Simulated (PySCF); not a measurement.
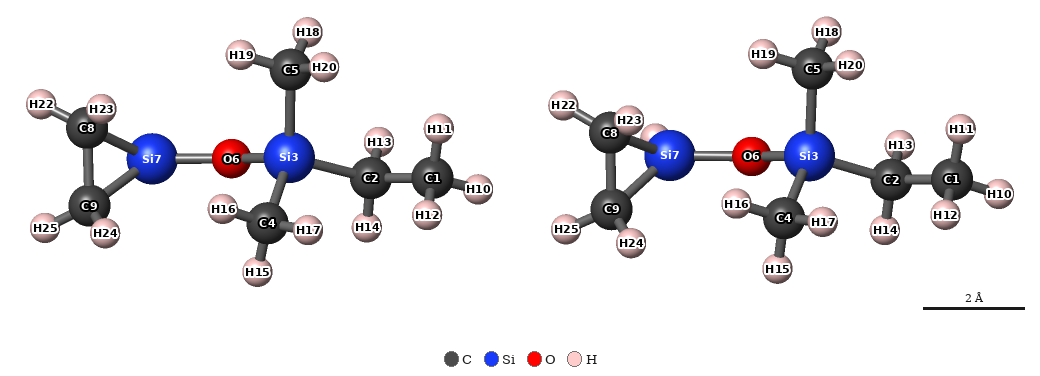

Two geometries of C$_{6}$H$_{16}$OSi$_{2}$, drawn at one scale. One is the start of a relaxation, the other its converged end. The picture is a ball-and-stick view, seen face on.

The calculation used PySCF, PBE0-D3(BJ)/def2-SVP geometry optimisation, gas phase. 

Q: Which of the two is the end point?

A: The right one is the relaxed one. The start comes from GFN2-xTB. The largest move after the best rigid fit is that of an H atom, 0.38 Å. Largest moves by element: H 0.38 Å, C 0.18 Å, O 0.11 Å, Si 0.08 Å. Among the contacts that change: O–Si 1.644 → 1.679 Å, H–Si 1.444 → 1.479 Å, C–Si 1.877 → 1.843 Å, C–Si 1.904 → 1.873 Å. Bond angles that change, for instance: Si–O–Si 147.7° → 141.9°, C–Si–H 125.7° → 120.3°, C–Si–H 125.6° → 120.6°. After 12 geometry steps the energy has fallen by 4.74 kcal/mol.

Cost: the PBE0-D3(BJ)/def2-SVP geometry optimisation behind this (25 atoms in its input) took 3.5 min of wall time on one thread (processor not recorded).
